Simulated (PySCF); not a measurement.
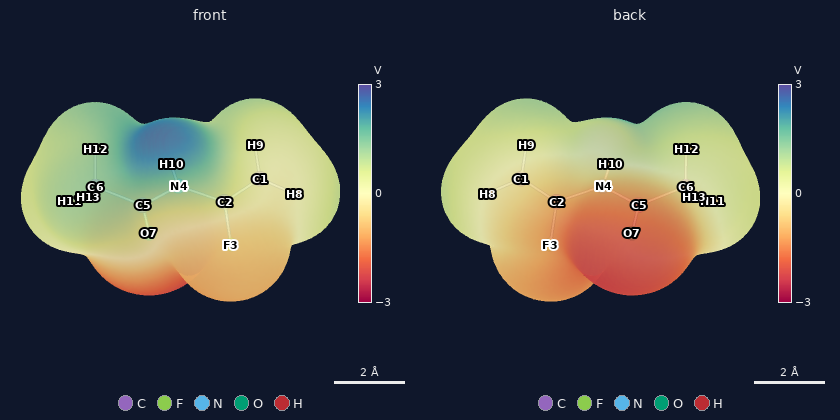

*C₄H₆FNO (SMILES C=C(F)NC(C)=O). The electrostatic potential painted on the density surface at 0.001 e/bohr³, seen from the front and from behind; red is negative and blue positive.*

Geometry: GFN2-xTB.

The calculation used PBE0/pcSseg-1, SCF density, in a dimethylsulfoxide solvent model, non-relativistic in PySCF.

```xyz
13

C    -2.4119    0.6719    0.3277
C    -1.3726    0.4775   -0.4583
F    -1.5352    0.3512   -1.7953
N    -0.0311    0.4043   -0.0644
C     0.6950   -0.7644   -0.1163
C     2.1575   -0.5557    0.2027
O     0.1926   -1.8282   -0.3650
H    -3.4047    0.7299   -0.0770
H    -2.2851    0.7636    1.3889
H     0.4521    1.2696    0.1246
H     2.6581   -1.5190    0.2233
H     2.2678   -0.0695    1.1694
H     2.6174    0.0689   -0.5604
```

### Where is the surface potential most negative and most positive?

The most negative region (about −2.3 V) lies over O7, the most positive (about +2.6 V) over H10. O7 is a likely acceptor of a hydrogen bond.

### How polar is the molecule by this calculation?

Its dipole moment is 5.67 D.

The PBE0/pcSseg-1 NMR shielding run behind this (13 atoms in its input) took 17 s of wall time on one thread of Arm Neoverse V1, with a peak memory of 0.75 GiB. The host was shared with other jobs.
